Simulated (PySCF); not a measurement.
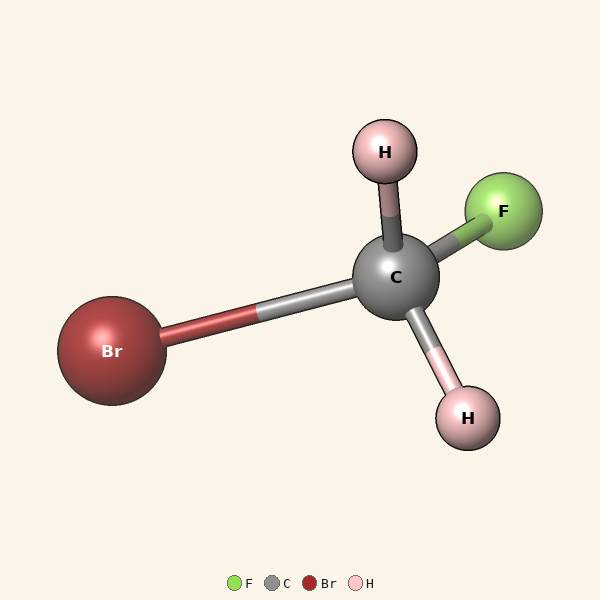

Orthographic view. Depth is shown by fading: the farther an atom, the more it takes the colour of the background. The computed structure is the end point of a PBE0-D3(BJ)/def2-SVP optimisation. No frequency run is at hand to confirm it as a minimum.

Write the InChI string.

InChI=1S/CH2BrF/c2-1-3/h1H2

The PBE0-D3(BJ)/def2-SVP geometry optimisation behind this (5 atoms in its input) needed 6.6 s on one thread of AMD EPYC 7B13, with a peak memory of 0.31 GiB. The host was shared with other jobs.
